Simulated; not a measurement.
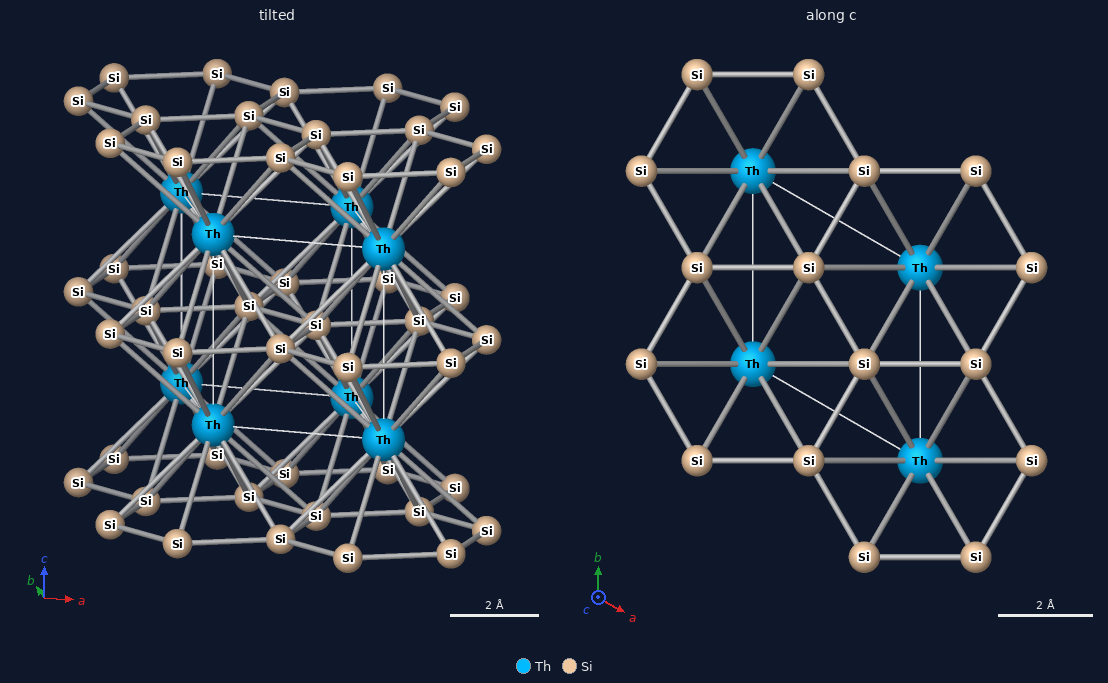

Drawn in the ball-and-stick manner and seen slightly off an axis and along the c axis. The lines enclose the conventional unit cell; boundary atoms appear with their images. Some atoms of the next cells are drawn as well. Cell: a = 4.129 Å, b = 4.129 Å, c = 4.471 Å, α = 90.00°, β = 90.00°, γ = 120.00°.

What can be read from this drawing?

The formula is ThSi2. Space group: P6/mmm (No. 191). Lattice: primitive hexagonal. The structure is of the kind named AlB₂ type. Content of the cell: 1 Th, 2 Si (Z = 1). Every Th atom has twelve Si at about 3.3 Å as neighbours. Si is coordinated by six Th and three Si (about 3.3 Å to Th, 2.4 Å to Si). The bonds build a three-dimensional framework.

It goes back to a structure type known for this compound. Earlier steps of the study may have refined or changed the cell and positions. It was the input of a calculation with the program.

At this level of theory the cell isn't at rest (stretched, at -7 GPa), so its distances can differ from those at equilibrium, the more so the softer the solid.

Run time: a run of the PBE single point behind this (3 atoms in its input) took 0.85 s on 2 threads (processor not recorded). The command was `dft run input.yaml --threads 2 --pin off --max-ram 2662MiB --backend cpu --events-out ev --progress --plain --runs-dir out`. The program was a development build.
